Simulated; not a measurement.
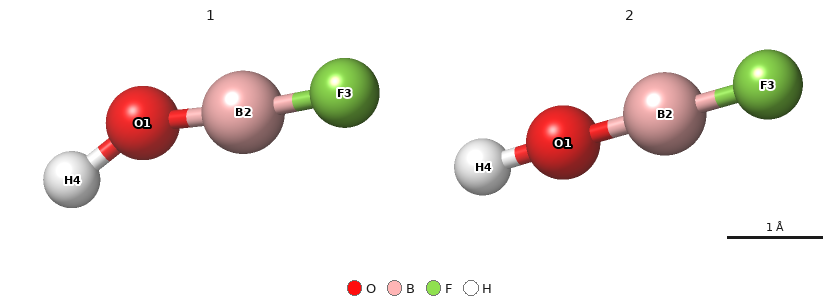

Two geometries of BHOF (charge +1), drawn at one scale. One is the start of a relaxation, the other its converged end. A ball-and-stick model, seen at a tilt.

These are results of an electronic-structure code, RKS PBE0-D4/def2-TZVP, not measurements. Set-up: force threshold 0.005 eV/Å; at most 200 steps.

Which one is relaxed?

Answer. Structure 1 is the relaxed one. The atom that moves furthest after the best rigid fit is O1 (0.24 Å). By element the largest moves are O 0.24 Å, H 0.21 Å, F 0.10 Å, B 0.04 Å. Among the contacts that change: B2–F3 1.252 → 1.237 Å, O1–H4 0.978 → 0.970 Å. Bond angles that change, for instance: B2–O1–H4 178.8° → 142.8°, O1–B2–F3 179.8° → 175.2°. The energy falls by 4.53 kJ/mol in 9 geometry steps. The largest force component goes from 0.65 to 0.001 eV/Å.

Cost: the PBE0-D4/def2-TZVP run behind this (4 atoms in its input) took 4.6 s of wall time on 2 threads of Intel Xeon 6975P-C. The host was shared, and the program was a development build.
